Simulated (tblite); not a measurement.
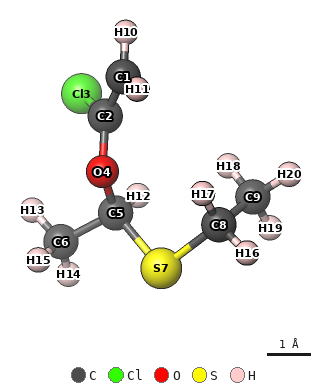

Starting structure of C6H11ClOS. Style: ball-and-stick. Shown at a tilt.

The calculation used GFN2-xTB geometry optimisation, gas phase (tblite).

```xyz
20

C     2.0902    1.7711    0.4540
C     1.7754    0.4769    0.4657
Cl    2.2621   -0.4660    1.8585
O     1.1681   -0.0793   -0.6362
C     0.2025   -1.1075   -0.3522
C     0.8027   -2.4626   -0.7158
S    -1.2832   -0.8677   -1.4146
C    -1.7103    0.8508   -0.9810
C    -2.1827    0.9901    0.4513
H     2.5836    2.2576    1.2866
H     1.8269    2.3807   -0.4085
H    -0.1418   -1.1118    0.6826
H     1.6919   -2.6575   -0.0951
H     0.1048   -3.2815   -0.5457
H     1.1403   -2.4829   -1.7545
H    -2.5279    1.1514   -1.6458
H    -0.8681    1.5107   -1.1853
H    -1.3916    0.7766    1.1683
H    -3.0357    0.3369    0.6706
H    -2.5123    2.0244    0.6328
```

### Where does the relaxation end?

Cl3 moves most after the best rigid fit: 1.60 Å. Largest moves by element: Cl 1.60 Å, H 1.26 Å, S 0.68 Å, C 0.59 Å, O 0.58 Å. Some distances before and after: C2–O4 1.376 → 1.337 Å, O4–C5 1.439 → 1.411 Å, C1–H11 1.089 → 1.074 Å, C6–H13 1.102 → 1.088 Å. Bond angles that change, for instance: Cl3–C2–O4 122.8° → 116.4°, C2–O4–C5 115.3° → 121.0°, C1–C2–O4 119.4° → 123.5°. Among other motions, groups turn about O4–C5 by about 50°, C5–S7 by about 25°. The energy falls by 5.15 kcal/mol in 154 geometry steps.

History of the run:

```tsv
step	E − E(0), kcal/mol
0	0.00
1	-1.97
2	-2.82
3	-3.10
4	-3.34
5	-3.50
6	-3.63
7	-3.72
8	-3.79
9	-3.84
10	-3.87
18	-3.98
25	-4.03
33	-4.07
40	-4.10
48	-4.15
55	-4.20
63	-4.31
71	-4.47
78	-4.56
86	-4.60
93	-4.65
101	-4.69
109	-4.70
116	-4.78
124	-4.81
131	-4.87
139	-5.02
146	-5.13
154	-5.15
```

Final geometry:

```xyz
20

C     2.4119    1.8097   -0.0371
C     1.7533    0.7379    0.3734
Cl    1.1464    0.6625    2.0204
O     1.5940   -0.3613   -0.3706
C     0.3850   -1.0889   -0.3441
C     0.6828   -2.5186   -0.7519
S    -0.8289   -0.3737   -1.5312
C    -1.5099    1.0247   -0.5687
C    -2.4499    0.5855    0.5372
H     2.6100    2.6347    0.6185
H     2.7765    1.8565   -1.0462
H    -0.0727   -1.0437    0.6486
H     1.3663   -2.9711   -0.0371
H    -0.2403   -3.0894   -0.7859
H     1.1443   -2.5256   -1.7356
H    -2.0393    1.6180   -1.3137
H    -0.6729    1.6074   -0.1850
H    -1.9216    0.0287    1.3081
H    -3.2404   -0.0432    0.1341
H    -2.8997    1.4604    1.0024
```

After the run, drawn alike:

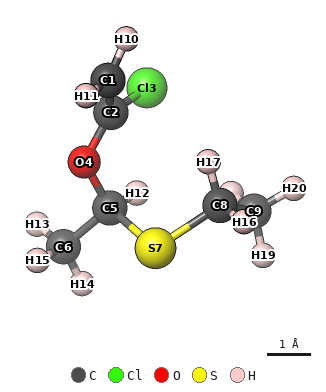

The GFN2-xTB geometry optimisation behind this (20 atoms in its input) took 5.8 s of wall time on one thread of Intel Xeon at 2.5 GHz, with a peak memory of 0.18 GiB. The host was shared with other jobs.
